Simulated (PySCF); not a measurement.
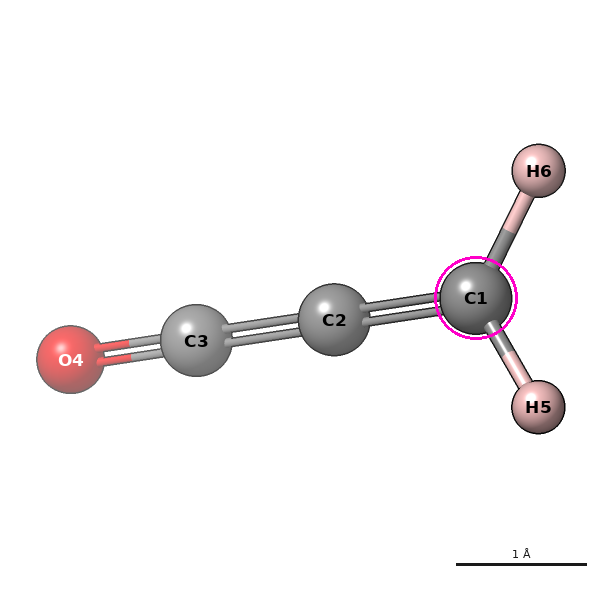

Orthographic view. Atoms fade into the background with distance from the viewer. The geometry was computed by an optimisation with PBE0-D3(BJ)/def2-SVP. No frequency run is at hand to confirm it as a minimum.

> Which atoms are bonded to the circled atom?

The circled atom is C1; it is bonded to C2, H5, H6.

> Which atom is farthest from the viewer?

O4, 1.5 Å behind the mean position.

> What is the shortest path along bonds from the circled atom to O4?

C1–C2–C3–O4, 3 bonds; through space the two are 3.77 Å apart.

Time and hardware: the PBE0-D3(BJ)/def2-SVP geometry optimisation behind this (6 atoms in its input) needed 9.6 s of wall time on one thread of Arm Neoverse V1, with a peak memory of 0.29 GiB. The host was shared with other jobs.
